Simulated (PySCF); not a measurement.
# HNO (SMILES N=O) at CCSD(T)/STO-6G

Aim: the vertical ionisation energy of HNO at CCSD(T)/STO-6G, from 2 runs. The job is set up through a Python script.

Program for the calculation: PySCF 2.14.0.

10 further runs of the same task are left out: 1 that didn't finish, 9 set aside as unsound or not needed.

## Step 1: The molecule

The species is HNO (3 atoms), meant as a singlet with charge 0. As SMILES, `N=O`. The shape is that of a PBE0-D4/def2-TZVP optimisation.

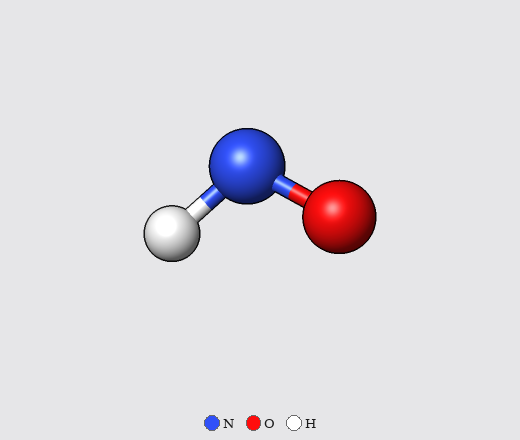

The structure, seen from a chosen angle (nitrogen blue, oxygen red, hydrogen white).

## Step 2: A single-point energy at CCSD(T)/STO-6G

Contents of geometry.xyz:

```xyz
3
HNO
N     -0.283700     0.312790    -0.117160
O      0.755300     0.397200     0.456500
H     -0.471600    -0.709980    -0.339350
```

Contents of job.py:

```python
from pyscf import gto, cc

molecule = gto.Mole()
molecule.atom = 'geometry.xyz'
molecule.verbose = 3
molecule.max_memory = 1860
molecule.basis = 'sto-6g'
molecule.build()

myscf = molecule.RHF()
myscf.conv_tol = 1e-10
myscf.kernel()
if not myscf.converged:
    myscf = myscf.newton().run(myscf.mo_coeff, myscf.mo_occ)

mycc = cc.CCSD(myscf, frozen=2)
mycc.kernel()
e_t = mycc.ccsd_t()
e_tot = mycc.e_tot + e_t
print('Final energy', e_tot)
```

The run is started by

```bash
OMP_NUM_THREADS=1 python job.py
```

Standard output:

```text
converged SCF energy = -129.294865860362
E(CCSD) = -129.4368455396618  E_corr = -0.1419796793002032
CCSD(T) correction = -0.00162356181405137
Final energy -129.43846910147587
```

Wall time 0.97 s (1 thread of Arm Neoverse V1, shared host); peak memory 0.12 GiB.

## Step 3: The doublet cation

Contents of input.py:

```python
from pyscf import gto, scf, cc

mol = gto.M(
    atom='''
N     -0.283700     0.312790    -0.117160
O      0.755300     0.397200     0.456500
H     -0.471600    -0.709980    -0.339350
''',
    basis='sto-6g',
    charge=1,
    verbose=3,
    max_memory=1860,
    spin=1,
)

mf = scf.UHF(mol)
mf.conv_tol = 1e-10
mf.kernel()
if not mf.converged:
    mf = mf.newton().run(mf.mo_coeff, mf.mo_occ)

mycc = cc.CCSD(mf, frozen=2)
mycc.kernel()
e_t = mycc.ccsd_t()
e_tot = mycc.e_tot + e_t
print('E = %.10f Eh' % e_tot)
```

The run is started by

```bash
OMP_NUM_THREADS=1 python input.py
```

Standard output:

```text
converged SCF energy = -128.990116560083  <S^2> = 0.89869323  2S+1 = 2.1435421
E(UCCSD) = -129.1561004472192  E_corr = -0.1659838871359764
UCCSD(T) correction = -0.00227536302674531
E = -129.1583758102 Eh
```

Wall time 0.91 s (1 thread of Arm Neoverse V1, shared host); peak memory 0.1 GiB.

## Step 4: Results

At CCSD(T)/STO-6G, 2 core orbitals frozen:

| quantity | value |
| --- | --- |
| singlet HNO: total energy | -129.43847 Eh |
| singlet HNO: dipole moment (Hartree–Fock density) | 1.45 D |
| singlet HNO: HOMO energy (Hartree–Fock orbitals) | -9.05 eV |
| singlet HNO: LUMO energy (Hartree–Fock orbitals) | 6.07 eV |
| singlet HNO: HOMO–LUMO gap (Hartree–Fock orbitals) | 15.12 eV |
| singlet HNO: correlation energy (2 core orbitals frozen) | -143.6 mEh |
| singlet HNO: (T) correction | -1.62 mEh |
| singlet HNO: T1 diagnostic | 0.010 |
| doublet cation: total energy | -129.15838 Eh |
| doublet cation: HOMO energy (Hartree–Fock orbitals) (highest over α and β) | -23.93 eV |
| doublet cation: LUMO energy (Hartree–Fock orbitals) (lowest over α and β) | -7.60 eV |
| doublet cation: correlation energy (2 core orbitals frozen) | -168.3 mEh |
| doublet cation: (T) correction | -2.28 mEh |
| doublet cation: ⟨S²⟩ of the reference determinant | 0.899 |
| doublet cation: T1 diagnostic | 0.064 |
| vertical ionisation energy (to the doublet cation) | 7.622 eV |

**Reading.** The vertical ionisation energy comes to 7.62 eV (735 kJ/mol). In a minimal basis such a difference can be off by several eV, whatever the method. Mulliken charges (singlet HNO) of the mean-field density run from -0.08 on O2 to +0.15 on H3; they depend strongly on the basis. The triples (singlet HNO) make up 1.1 % of the correlation energy. ⟨S²⟩ (doublet cation) is 0.90 where a pure doublet has 0.75: the reference is spin-contaminated. The T1 diagnostic (doublet cation) of 0.064 is above the customary mark for such species, so a single reference may not serve.
